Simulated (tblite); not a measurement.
**Energy and gradient calculation of C2H6OSi**

The run: energy and gradient calculation of C2H6OSi, SMILES C=C[SiH2]O. Method and program: GFN2-xTB, R-SCC (tblite 0.8.0).

The geometry comes from this level: PBE0-D4/def2-TZVP.

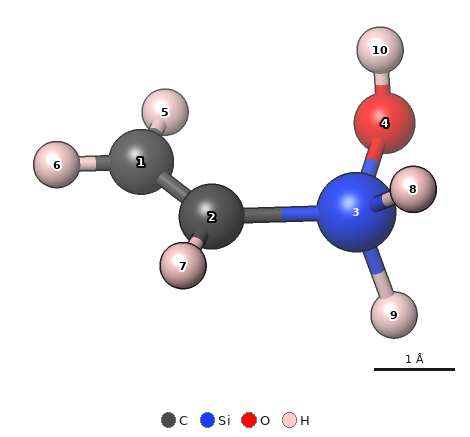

**Figure 1.** The structure as given in the input (ball-and-stick view, seen at a tilt; atoms are numbered from 1 in the order of the input).

### Input file (calc.py)
```python
import json
import numpy as np
from ase.io import read
from tblite.ase import TBLite
from ase.units import Hartree
from ase.units import Debye

atoms = read("molecule.xyz")
start = atoms.get_positions()

atoms.calc = TBLite(method="GFN2-xTB", accuracy=0.1)
print(f"Potential energy: {atoms.get_potential_energy() / Hartree:.6f} Eh")
print(f"Dipole: {np.linalg.norm(atoms.get_dipole_moment()) / Debye:.4f} D")
print("Charges:", np.round(atoms.get_charges(), 4))
print("Forces (eV/angstrom):")
for a, F in zip(atoms, atoms.get_forces()):
    print(f"{a.symbol:<2} {F[0]:11.6f} {F[1]:11.6f} {F[2]:11.6f}")
json.dump(dict(energy=atoms.get_potential_energy(), forces=atoms.get_forces().tolist(), dipole=atoms.get_dipole_moment().tolist(), charges=atoms.get_charges().tolist(),
               symbols=atoms.get_chemical_symbols(), start=start.tolist(), final=atoms.positions.tolist()), open("results.json", "w"))
```

### File molecule.xyz
```
10

C      0.469400     1.339200    -0.818800
C      0.221400     0.866200     0.399700
Si    -0.462400    -0.834200     0.700700
O     -0.544600    -1.704600    -0.697700
H      0.269300     0.747200    -1.707800
H      0.873500     2.333700    -0.985800
H      0.435100     1.506700     1.255300
H      0.393300    -1.520900     1.710800
H     -1.852500    -0.765700     1.214600
H      0.280700    -2.019000    -1.068100
```

Launch command:
```bash
python calc.py
```

### Output
```
------------------------------------------------------------
  cycle        total energy    energy error   density error
------------------------------------------------------------
      1     -12.94863237006  -1.3108386E+01   2.9516606E-01
      2     -13.12375322905  -1.7512086E-01   1.0342947E-01
      3     -13.13170228442  -7.9490554E-03   6.6164689E-02
      4     -13.13565027064  -3.9479862E-03   2.3804962E-02
      5     -13.13468552142   9.6474922E-04   1.8611732E-02
      6     -13.13584794308  -1.1624217E-03   8.6532346E-03
      7     -13.13598184209  -1.3389901E-04   3.6005666E-03
      8     -13.13601727536  -3.5433270E-05   1.6636062E-03
      9     -13.13602272107  -5.4457124E-06   6.6376723E-04
     10     -13.13602390958  -1.1885061E-06   2.4922844E-04
     11     -13.13602409626  -1.8668219E-07   3.8373382E-05
     12     -13.13602410185  -5.5900156E-09   7.5730949E-06
     13     -13.13602410206  -2.0336088E-10   2.7136043E-06
     14     -13.13602410209  -3.1480596E-11   9.4555333E-07
------------------------------------------------------------

 total:                                   0.009 sec
Potential energy: -13.136024 Eh
Dipole: 1.5488 D
Charges: [-0.0753 -0.1353  0.5091 -0.4785  0.0299  0.0271  0.0188 -0.1074 -0.0862
  0.2976]
Forces (eV/angstrom):
C     0.021136    0.073624    0.142024
C     0.330592    0.626802   -0.365803
Si   -0.482311   -0.836358    0.316663
O     0.235836    0.219611    0.554784
H     0.066360    0.170631    0.218778
H    -0.092807   -0.193975   -0.035704
H    -0.064262   -0.152964   -0.187864
H    -0.151933    0.119776   -0.315536
H     0.352658   -0.073569   -0.300507
H    -0.215268    0.046421   -0.026835
```

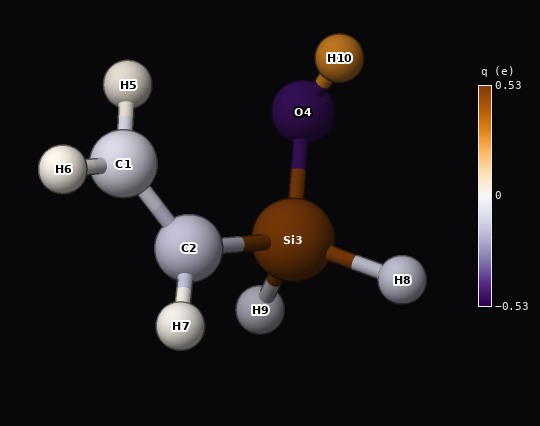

**Figure 2.** Mulliken charges, as the colour of each atom (ball-and-stick view, seen at a tilt; atoms are numbered from 1 in the order of the input). By element: C −0.14 to −0.08, Si +0.51, O −0.48 and H −0.11 to +0.30 e.

### Summary

```json
{"quantity": "outcome", "value": "converged"}
{"quantity": "total energy", "value": "−13.136024 hartree"}
{"quantity": "largest force", "value": "1.016 eV/Å"}
{"quantity": "dipole moment", "value": "1.55 D"}
{"quantity": "hardware", "value": "1 thread of Intel Xeon @ 2.50GHz (Skylake/Cascade Lake), 189 GiB of memory available, shared host"}
{"quantity": "wall time", "value": "1.5 s"}
{"quantity": "peak memory", "value": "0.087 GiB"}
```
